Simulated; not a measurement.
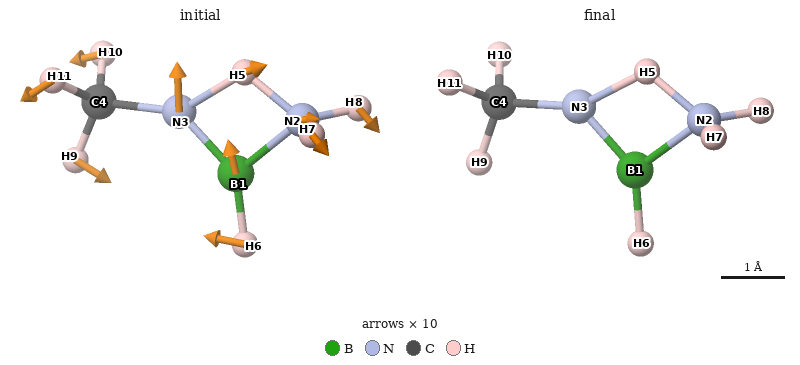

The structure of CH$_{7}$BN$_{2}$ before (left) and after (right) a constrained relaxation, at one scale. The orange arrows give the displacements, magnified 10 times.

A ball-and-stick model, seen at a tilt.

The reaction that was planned forms N2–H5 and breaks B1–N2, N3–H5 (atoms numbered from 1 in input order).

Theory: RKS PBE0-D4/def2-SVP.

Input file:
```yaml
crystal:
  periodic: [false, false, false]
  atoms:
    - {symbol: B, position_ang: [0.047200, -0.907700, 0.338300]}
    - {symbol: N, position_ang: [1.622400, -0.815300, 0.263900]}
    - {symbol: N, position_ang: [-0.212000, 0.330600, -0.117200]}
    - {symbol: C, position_ang: [-1.366300, 1.130100, -0.387700]}
    - {symbol: H, position_ang: [1.206800, 0.257900, -0.126200]}
    - {symbol: H, position_ang: [-0.527300, -1.854700, 0.705600]}
    - {symbol: H, position_ang: [2.142200, -0.825100, 1.134200]}
    - {symbol: H, position_ang: [2.103100, -1.401100, -0.409600]}
    - {symbol: H, position_ang: [-2.308600, 0.619300, -0.152600]}
    - {symbol: H, position_ang: [-1.384500, 1.410800, -1.447000]}
    - {symbol: H, position_ang: [-1.323100, 2.055300, 0.198300]}
basis:
  gaussian: {orbitals: def2-SVP}
hamiltonian: {xc: pbe0, dispersion: d4}
relax: {f_tol: 0.04, max_steps: 150, escape_saddle: false, constraints: [{distance: [1, 4]}, {distance: [0, 1]}, {distance: [2, 4]}]}
```

Run as
```bash
dft run in.yaml --threads 4 --pin off --events-out ev --progress --plain --max-ram 9574MiB
```

Summarise the run.

Answer. After 5 geometry steps the energy has fallen by 6.23 kJ/mol. Largest force component left free by the constraints: 0.99 eV/Å at the start, 0.035 eV/Å at the end. The largest move after the best rigid fit is that of N3, 0.083 Å. Largest moves by element: N 0.083 Å, H 0.070 Å, B 0.058 Å, C 0.006 Å. Near-neighbour distances that change, for instance: B1–H6 1.167 → 1.209 Å, B1–N3 1.345 → 1.356 Å, C4–H10 1.096 → 1.105 Å, N2–H7 1.014 → 1.020 Å. Among the angles between lasting bonds that change: B1–N3–C4 137.3° → 132.7°.

The PBE0-D4/def2-SVP run behind this (11 atoms in its input) needed 7 s (wall time) on 4 threads of Arm Neoverse V1. The host was shared with other jobs. The program was a development build.
